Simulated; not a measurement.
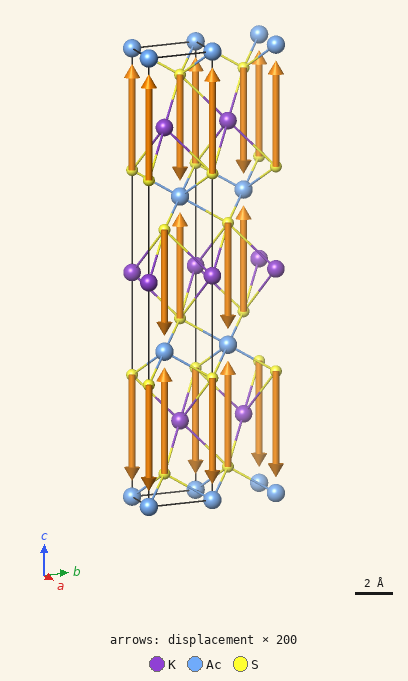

This is a relaxation of crystalline KAcS2 (built on the NaFeO2 type) (coarse preliminary run). The starting structure is drawn; orange arrows show the displacements, 200 times their true length.

The picture is a ball-and-stick view of the conventional cell (3 times the calculation's cell), repeated 1 × 2 × 1 with one cell outlined, seen slightly off an axis. Lengths and directions refer to the drawn axes.

Case: volume 39.015 Å^3/atom.

Method: DFT PBE, scalar-relativistic, plane waves, PAW. Settings: plane-wave cutoff 600 eV; k-point mesh 6 × 6 × 6; occupations gaussian; smearing width 0.05 eV; no spin polarisation; cell relaxed at fixed volume; force threshold 0.04 eV/Å; at most 40 steps.

Describe the change and its energy.

The energy falls by 1.0 meV per atom in 2 accepted moves (3 points after the start). The largest force component goes from 0.13 to 0.0026 eV/Å. Pressure: −3.99 GPa at the start and −4.26 GPa at the end. The SCF was repeated once at an unchanged geometry on a basis and grid sized afresh for the cell, which shifted the energy by less than 0.05 meV per atom at most. The largest moves relative to the cell, 0.029 Å, are those of S atoms. Ac and K stay in place. The drawn cell changes at constant volume: a = b unchanged at 4.662 Å, c 24.871 → 24.876 Å (0.0 %). Some distances before and after: K–S 3.750 → 3.730 Å, Ac–S 3.098 → 3.113 Å. The space group stays R-3m (No. 166). The run took 35 s on 4 threads of Arm Neoverse N1 (shared host), peak memory 0.99 GiB.
